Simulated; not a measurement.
# Run report: GaH4Cl, geometry relaxation

- system: GaH4Cl
- method: RKS PBE0/def2-SVP

The input holds or restrains some coordinates. It belongs to a series of runs on one base structure; here: pulled along the bonds that form and break, towards end B.

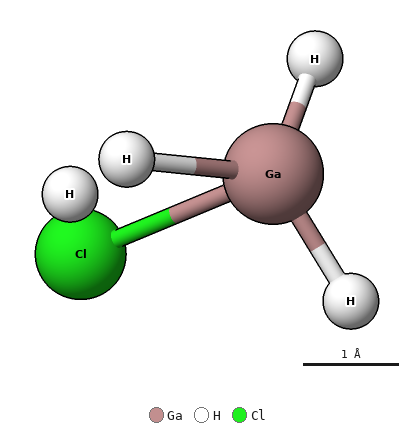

The starting structure (ball-and-stick view, seen at a tilt). Sticks mark near contacts. Bond lengths as drawn: Cl–Ga 2.54 Å and Ga–H 1.57 to 1.92 Å.

## The input
```yaml
crystal:
  periodic: [false, false, false]
  atoms:
    - { symbol: Ga, position_ang: [0.0, 0.0, 0.0] }
    - { symbol: H, position_ang: [0.0, 0.0, 1.92] }
    - { symbol: H, position_ang: [1.3596, 0.0, -0.785] }
    - { symbol: H, position_ang: [-1.3596, 0.0, -0.785] }
    - { symbol: Cl, position_ang: [0.1062, -2.4081, 0.8009] }
    - { symbol: H, position_ang: [0.0434, -0.9851, 1.9581] }
basis:
  gaussian: { orbitals: def2-SVP }
hamiltonian:
  xc: pbe0
relax:
  f_tol: 0.15
  max_steps: 25
  restrain:
    - { distance: [0, 4], at: 2.24, k: 30.0 }
    - { distance: [5, 1], at: 0.66, k: 30.0 }
    - { distance: [0, 1], at: 2.77, k: 30.0 }
    - { distance: [5, 4], at: 2.57, k: 30.0 }
output:
  orbitals: {}
```

Run as:
```bash
dft run input.yaml --threads 1 --pin off --max-ram 2048MiB --backend cpu --events-out ev --progress --plain --runs-dir out
```

## What the program printed
```
The last accepted step is kept in [file] (removed where the run ends without a failure and the disk answers)
Engine: dft, aarch64-unknown-linux-gnu
Functional definition: PBE0
  parameter a = 0.25
  parameter kappa = 0.804
  parameter beta = 0.06672455060314922
  exchange = (1 - a)*pbe_x(kappa = kappa, mu = beta*pi^2/3) + a*exact_x
  correlation = pbe_c(beta = beta)
730 factors; integrals over basis functions are off by at most 2.9e-4 eV
mean field evaluation 1: about -64941.5440 eV, gradient 2.3e1 eV
mean field evaluation 2: about -64940.6599 eV, gradient 3.2e1 eV
mean field evaluation 4: about -64942.6214 eV, gradient 9.5e-1 eV
mean field evaluation 8: about -64942.6246 eV, gradient 4.9e-3 eV
mean field -64942.62455227 eV, -2386.5974326038 hartree, gradient 1.3e-5 eV, S^2 0.000000; 0 other end points of the search recorded, 0 dependent functions left out
the calculation of the forces begins
reference -64942.62457848 eV, -2386.5974335672 hartree; 26, 26 occupied and 44, 44 virtual orbitals, 730 factors
relax step   1: F+E_penalty+E_count = -64942.62455227 eV  Δ(F+E_penalty+E_count) = +0.000e0 eV  max|allowed force component| = 2.317e0 eV/Å  E_restraint = 21.88831538 eV  max|allowed force component, restraints' pulls added| = 2.786e1 eV/Å  Δτ_max = 0.0000 Å  (23 SCF iters, accepted)
  distance Ga 0 - Cl 4 = 2.5400 Å
  distance H 5 - H 1 = 0.9868 Å
  distance Ga 0 - H 1 = 1.9200 Å
  distance H 5 - Cl 4 = 1.8352 Å
these checks for a lower state are left out or cut short: starts, cluster_reference, orbital_swaps, neighbouring_geometries, increment
730 factors; integrals over basis functions are off by at most 2.7e-4 eV
mean field evaluation 16: about -64943.1146 eV, gradient 1.2e0 eV
mean field -64943.12475507 eV, -2386.6158147176 hartree, gradient 1.1e-5 eV, S^2 0.000000; 0 other end points of the search recorded, 0 dependent functions left out
the calculation of the forces begins
reference -64943.12478144 eV, -2386.6158156870 hartree; 26, 26 occupied and 44, 44 virtual orbitals, 730 factors
relax step   2: F+E_penalty+E_count = -64943.12475507 eV  Δ(F+E_penalty+E_count) = -5.002e-1 eV  max|allowed force component| = 3.329e0 eV/Å  E_restraint = 7.94190813 eV  max|allowed force component, restraints' pulls added| = 1.517e1 eV/Å  Δτ_max = 0.1949 Å  (31 SCF iters, accepted)
  distance Ga 0 - Cl 4 = 2.4709 Å
  distance H 5 - H 1 = 0.7889 Å
  distance Ga 0 - H 1 = 2.2599 Å
  distance H 5 - Cl 4 = 2.1235 Å
these checks for a lower state are left out or cut short: starts, cluster_reference, orbital_swaps, neighbouring_geometries, increment
730 factors; integrals over basis functions are off by at most 2.9e-4 eV
mean field -64943.64893525 eV, -2386.6350779841 hartree, gradient 2.2e-5 eV, S^2 0.000000; 0 other end points of the search recorded, 0 dependent functions left out
the calculation of the forces begins
reference -64943.64896164 eV, -2386.6350789541 hartree; 26, 26 occupied and 44, 44 virtual orbitals, 730 factors
relax step   3: F+E_penalty+E_count = -64943.64893525 eV  Δ(F+E_penalty+E_count) = -5.242e-1 eV  max|allowed force component| = 3.187e0 eV/Å  E_restraint = 1.49315920 eV  max|allowed force component, restraints' pulls added| = 7.316e0 eV/Å  Δτ_max = 0.1949 Å  (26 SCF iters, accepted)
  distance Ga 0 - Cl 4 = 2.3431 Å
  distance H 5 - H 1 = 0.6987 Å
  distance Ga 0 - H 1 = 2.5399 Å
  distance H 5 - Cl 4 = 2.3844 Å
these checks for a lower state are left out or cut short: starts, cluster_reference, orbital_swaps, neighbouring_geometries, increment
730 factors; integrals over basis functions are off by at most 3.1e-4 eV
mean field evaluation 32: about -64944.0615 eV, gradient 1.5e-1 eV
mean field -64944.06174805 eV, -2386.6502485746 hartree, gradient 1.5e-5 eV, S^2 0.000000; 0 other end points of the search recorded, 0 dependent functions left out
the calculation of the forces begins
reference -64944.06177462 eV, -2386.6502495511 hartree; 26, 26 occupied and 44, 44 virtual orbitals, 730 factors
relax step   4: F+E_penalty+E_count = -64944.06174805 eV  Δ(F+E_penalty+E_count) = -4.128e-1 eV  max|allowed force component| = 3.393e0 eV/Å  E_restraint = 0.02509313 eV  max|allowed force component, restraints' pulls added| = 2.584e0 eV/Å  Δτ_max = 0.1944 Å  (27 SCF iters, accepted)
  distance Ga 0 - Cl 4 = 2.2183 Å
  distance H 5 - H 1 = 0.6893 Å
  distance Ga 0 - H 1 = 2.7584 Å
  distance H 5 - Cl 4 = 2.5556 Å
these checks for a lower state are left out or cut short: starts, cluster_reference, orbital_swaps, neighbouring_geometries, increment
730 factors; integrals over basis functions are off by at most 3.0e-4 eV
mean field -64944.21041221 eV, -2386.6557118820 hartree, gradient 1.3e-5 eV, S^2 0.000000; 0 other end points of the search recorded, 0 dependent functions left out
the calculation of the forces begins
reference -64944.21043843 eV, -2386.6557128455 hartree; 26, 26 occupied and 44, 44 virtual orbitals, 730 factors
relax step   5: F+E_penalty+E_count = -64944.21041221 eV  Δ(F+E_penalty+E_count) = -1.487e-1 eV  max|allowed force component| = 1.613e0 eV/Å  E_restraint = 0.07265060 eV  max|allowed force component, restraints' pulls added| = 4.947e-1 eV/Å  Δτ_max = 0.1961 Å  (26 SCF iters, accepted)
  distance Ga 0 - Cl 4 = 2.2188 Å
  distance H 5 - H 1 = 0.7233 Å
  distance Ga 0 - H 1 = 2.7811 Å
  distance H 5 - Cl 4 = 2.5862 Å
these checks for a lower state are left out or cut short: starts, cluster_reference, orbital_swaps, neighbouring_geometries, increment
730 factors; integrals over basis functions are off by at most 3.0e-4 eV
mean field -64944.22766973 eV, -2386.6563460839 hartree, gradient 6.0e-5 eV, S^2 0.000000; 0 other end points of the search recorded, 0 dependent functions left out
the calculation of the forces begins
reference -64944.22769632 eV, -2386.6563470611 hartree; 26, 26 occupied and 44, 44 virtual orbitals, 730 factors
relax step   6: F+E_penalty+E_count = -64944.22766973 eV  Δ(F+E_penalty+E_count) = -1.726e-2 eV  max|allowed force component| = 7.437e-1 eV/Å  E_restraint = 0.14466053 eV  max|allowed force component, restraints' pulls added| = 2.473e0 eV/Å  Δτ_max = 0.1959 Å  (22 SCF iters, rejected (line search))
  distance Ga 0 - Cl 4 = 2.2223 Å
  distance H 5 - H 1 = 0.7556 Å
  distance Ga 0 - H 1 = 2.7603 Å
  distance H 5 - Cl 4 = 2.5796 Å
these checks for a lower state are left out or cut short: starts, cluster_reference, orbital_swaps, neighbouring_geometries, increment
730 factors; integrals over basis functions are off by at most 3.0e-4 eV
mean field -64944.21134286 eV, -2386.6557460827 hartree, gradient 5.2e-5 eV, S^2 0.000000; 0 other end points of the search recorded, 0 dependent functions left out
the calculation of the forces begins
reference -64944.21136917 eV, -2386.6557470494 hartree; 26, 26 occupied and 44, 44 virtual orbitals, 730 factors
relax step   7: F+E_penalty+E_count = -64944.21134286 eV  Δ(F+E_penalty+E_count) = -9.306e-4 eV  max|allowed force component| = 1.751e0 eV/Å  E_restraint = 0.06433575 eV  max|allowed force component, restraints' pulls added| = 3.950e-2 eV/Å  Δτ_max = 0.0335 Å  (22 SCF iters, accepted)
  distance Ga 0 - Cl 4 = 2.2176 Å
  distance H 5 - H 1 = 0.7210 Å
  distance Ga 0 - H 1 = 2.7677 Å
  distance H 5 - Cl 4 = 2.5778 Å
730 factors; integrals over basis functions are off by at most 3.0e-4 eV
mean field evaluation 64: about -64944.2113 eV, gradient 4.6e-4 eV
```

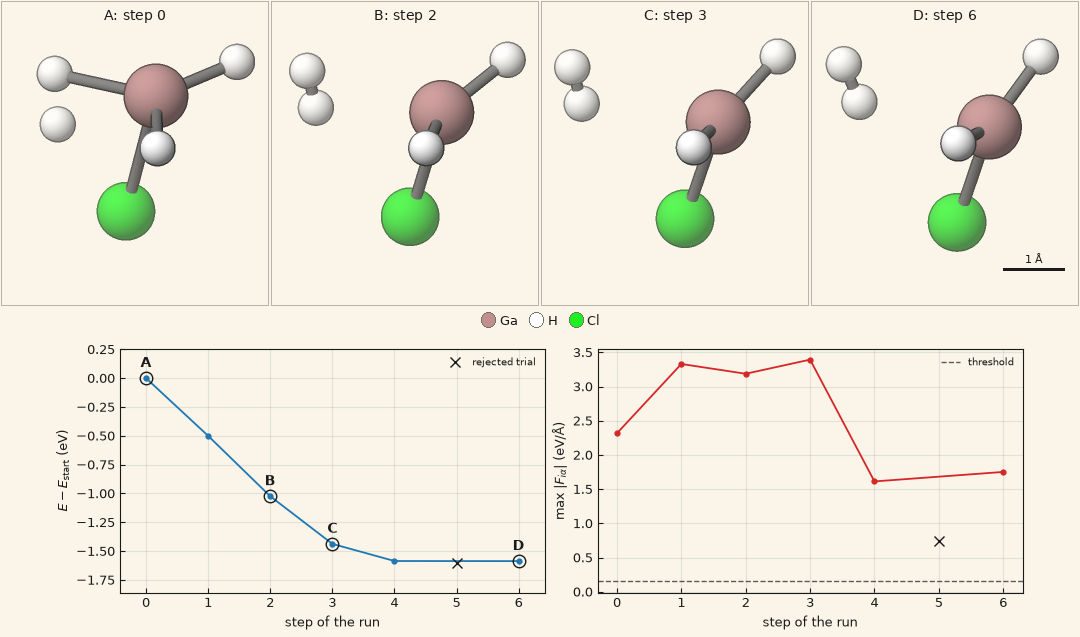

Frames of the restrained relaxation (ball-and-stick view, seen at a tilt) above the curves, on which the letters mark them (the first geometry is step 0 here and step 1 in the log).

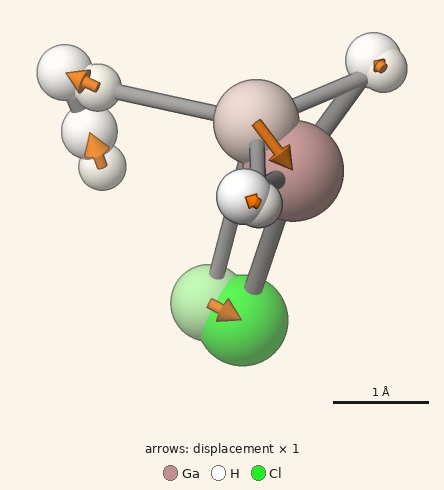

Start (faint) and end (solid) with the displacements as orange arrows, at true length (ball-and-stick view, seen at a tilt). The two geometries are laid on each other by the best rigid fit. After 6 geometry steps the energy has fallen by 1.587 eV. The largest force component goes from 2.3 to 1.8 eV/Å. The line search rejected the trial step at point 5 (counted from 0) and went back. The atom that moves furthest after the best rigid fit is Ga1 (0.65 Å). Largest moves by element: Ga 0.65 Å, H 0.43 Å, Cl 0.40 Å. Among the contacts that change: Ga1–H2 1.920 → 2.768 Å, Ga1–Cl5 2.540 → 2.218 Å, H2–H6 0.987 → 0.721 Å, Ga1–H3 1.570 → 1.554 Å. New bonds form: H2–H6 (0.99 → 0.72 Å). Among the angles that change: H3–Ga1–Cl5 97.0° → 114.2°, H4–Ga1–Cl5 101.2° → 114.2°, H3–Ga1–H4 120.0° → 131.5°. (Atoms are counted from 1 in the order of the input.)

```
mean field -64944.21134286 eV, -2386.6557460827 hartree, gradient 5.2e-5 eV, S^2 0.000000; 1 other end points of the search recorded, 0 dependent functions left out
the calculation of the forces begins
reference -64944.21136917 eV, -2386.6557470494 hartree; 26, 26 occupied and 44, 44 virtual orbitals, 730 factors
Total energy: -64944.21136917 eV, -2386.6557470494 hartree
Atom 0 at     0.023857    -0.500695    -0.396921 Å, force     0.015047    -0.636295     0.334515 eV/Å
Atom 1 at     0.006560     0.090199     2.306885 Å, force    -0.047881     1.751405     0.525908 eV/Å
Atom 2 at     1.425515     0.118519    -0.653900 Å, force     0.037960     0.023738    -0.016886 eV/Å
Atom 3 at    -1.406913     0.054848    -0.638209 Å, force    -0.039504     0.021673    -0.018456 eV/Å
Atom 4 at     0.074813    -2.563558     0.415258 Å, force    -0.010465     0.427873    -0.394734 eV/Å
Atom 5 at     0.025769    -0.592514     2.075887 Å, force     0.044843    -1.588395    -0.430347 eV/Å
Dipole moment:    -0.010812     0.441745    -0.118315 e Å
```

## Trajectory as extended XYZ (Å, eV, eV/Å), 7 frames, from step=1 to step=7
```
6
Properties=species:S:1:pos:R:3:forces:R:3 step=1 energy=-64942.62455
Ga    0.0000    0.0000    0.0000    0.1136  -2.3168  -0.0889
H     0.0000    0.0000    1.9200    0.0305  -0.5027  -0.1066
H     1.3596    0.0000   -0.7850    0.1654   0.5988   0.5953
H    -1.3596    0.0000   -0.7850   -0.1826   0.5039   0.6283
Cl    0.1062   -2.4081    0.8009   -0.0876   0.7322   0.2315
H     0.0434   -0.9851    1.9581   -0.0393   0.9845  -1.2596
6
Properties=species:S:1:pos:R:3:forces:R:3 step=2 energy=-64943.12475
Ga    0.0041   -0.1117   -0.1466    0.0679  -3.3294   0.1632
H     0.0016   -0.0339    2.1119   -0.0224   0.5673   0.2177
H     1.3732    0.0065   -0.7867    0.7878   0.7416   0.2652
H    -1.3722    0.0052   -0.7856   -0.7133   0.6287   0.3574
Cl    0.1069   -2.4403    0.6732   -0.1091   1.0822  -0.7218
H     0.0361   -0.8190    2.0428   -0.0110   0.3096  -0.2817
6
Properties=species:S:1:pos:R:3:forces:R:3 step=3 energy=-64943.64893
Ga    0.0078   -0.2594   -0.2736    0.0069  -2.8000   0.1650
H     0.0009   -0.0153    2.2545   -0.1398   3.1865   0.6074
H     1.3951    0.0236   -0.7845    0.8127   0.6687   0.0942
H    -1.3916    0.0197   -0.7809   -0.6809   0.5274   0.2018
Cl    0.1061   -2.4554    0.5374   -0.1189   1.1065  -0.6296
H     0.0313   -0.7063    2.1562    0.1200  -2.6891  -0.4387
6
Properties=species:S:1:pos:R:3:forces:R:3 step=4 energy=-64944.06175
Ga    0.0096   -0.4241   -0.3770    0.1477  -0.8636  -0.2390
H    -0.0004    0.0314    2.3436   -0.1472   3.3930   0.6428
H     1.4498    0.0737   -0.7742   -0.2698   0.1414   0.2130
H    -1.4370    0.0541   -0.7620    0.2114   0.0760   0.2372
Cl    0.0984   -2.4807    0.4496   -0.0794   0.3821  -0.3297
H     0.0292   -0.6477    2.2290    0.1373  -3.1289  -0.5242
6
Properties=species:S:1:pos:R:3:forces:R:3 step=5 energy=-64944.21041
Ga    0.0274   -0.5218   -0.3858    0.0085  -0.5040   0.2660
H    -0.0016    0.0879    2.3274   -0.0604   1.6128   0.5690
H     1.4144    0.1339   -0.6649    0.0190  -0.0739   0.0228
H    -1.3921    0.0731   -0.6335   -0.0202  -0.0672   0.0149
Cl    0.0759   -2.5885    0.4200   -0.0063   0.5071  -0.4059
H     0.0256   -0.5778    2.0458    0.0594  -1.4748  -0.4668
6
Properties=species:S:1:pos:R:3:forces:R:3 step=6 energy=-64944.22767 accepted=F
Ga    0.0239   -0.4769   -0.4256    0.0265  -0.7437   0.3464
H     0.0075    0.0904    2.2757   -0.0098   0.4190   0.1192
H     1.4327    0.1187   -0.7133   -0.0094   0.0411   0.0111
H    -1.4125    0.0621   -0.6864    0.0060   0.0330   0.0115
Cl    0.0798   -2.5242    0.4366   -0.0184   0.4299  -0.4493
H     0.0183   -0.6633    2.2220    0.0050  -0.1792  -0.0389
6
Properties=species:S:1:pos:R:3:forces:R:3 step=7 energy=-64944.21134
Ga    0.0239   -0.5007   -0.3969    0.0150  -0.6363   0.3345
H     0.0066    0.0902    2.3069   -0.0479   1.7514   0.5259
H     1.4255    0.1185   -0.6539    0.0380   0.0237  -0.0169
H    -1.4069    0.0548   -0.6382   -0.0395   0.0217  -0.0185
Cl    0.0748   -2.5636    0.4153   -0.0105   0.4279  -0.3947
H     0.0258   -0.5925    2.0759    0.0448  -1.5884  -0.4303
```

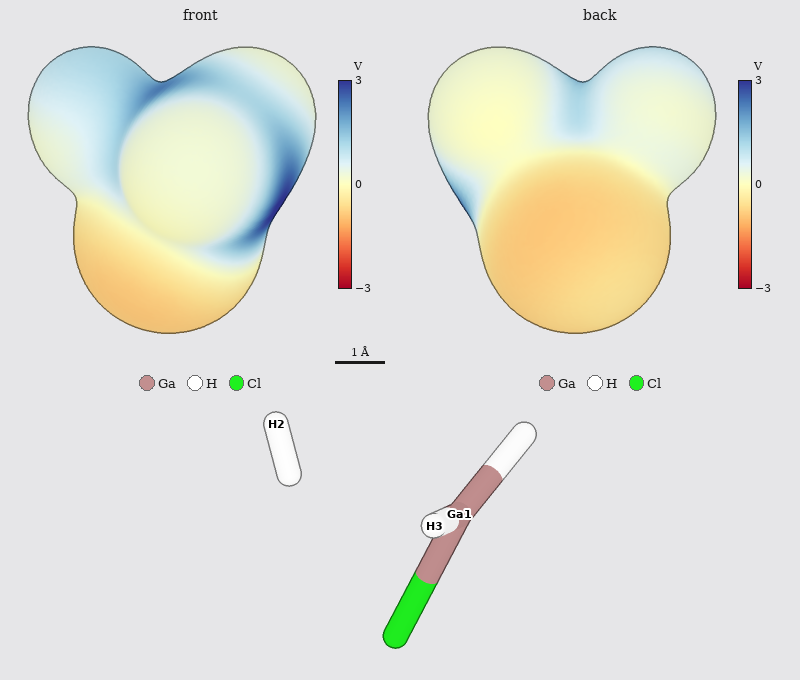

The molecular electrostatic potential painted on the density surface at 0.002 e/bohr³, seen at a tilt and from behind; red is negative and blue positive. The bare structure is drawn below in the same view. A positive charge is drawn to the negative regions and a negative charge to the positive ones.

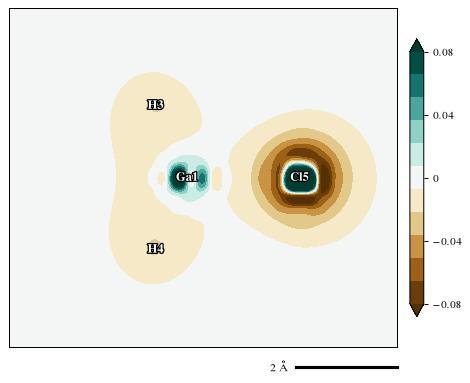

One frontier orbital on the plane of atoms H3, Ga1 and H4 (values in Å⁻³ᐟ²; the overall sign is arbitrary). The HOMO−1, at −8.72 eV.

## Results in brief

- outcome: converged under the restraints of the input
- total energy: −64944.2114 eV
- mean-field energy: −64944.2114 eV
- largest force (length of the vector) at the end, held atoms and coordinates included: 1.829 eV/Å
- hardware: 1 thread of Arm Neoverse V1, 24 GiB of memory available, shared host
- wall time: 17 s
- peak memory: 0.12 GiB
